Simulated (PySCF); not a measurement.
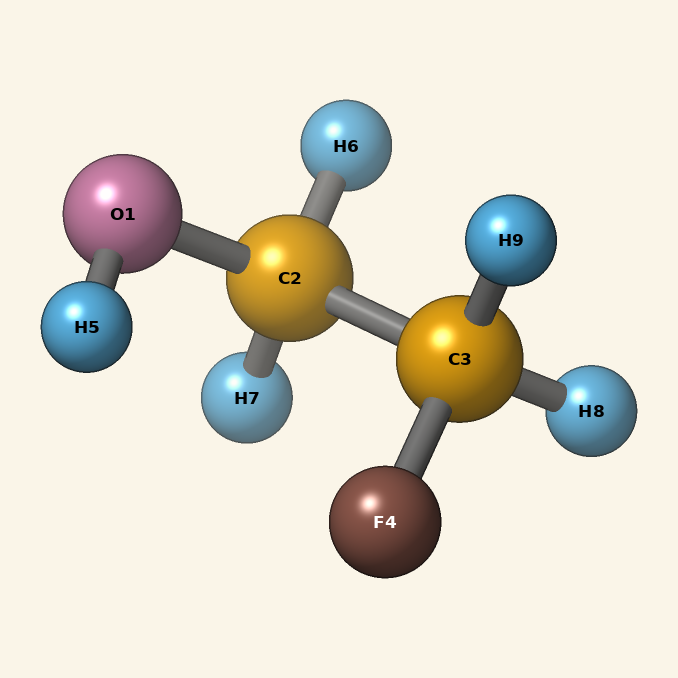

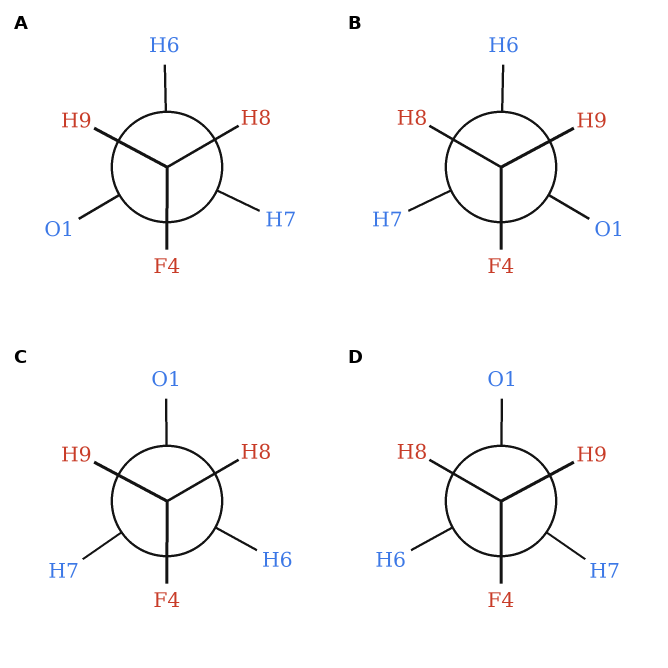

Atoms fade into the background with distance from the viewer. Bonds that would overlap in a projection are set slightly apart. Computed geometry: PBE0-D3(BJ)/def2-SVP optimisation. No frequency run is at hand to confirm it as a minimum.

### Which Newman projection shows the view along C3–C2, with C3 in front?

A. The torsion angle F4–C3–C2–O1 is 60°, synclinal (gauche).

Run time: the PBE0-D3(BJ)/def2-SVP geometry optimisation behind this (9 atoms in its input) took 12 s of wall time on one thread (processor not recorded).
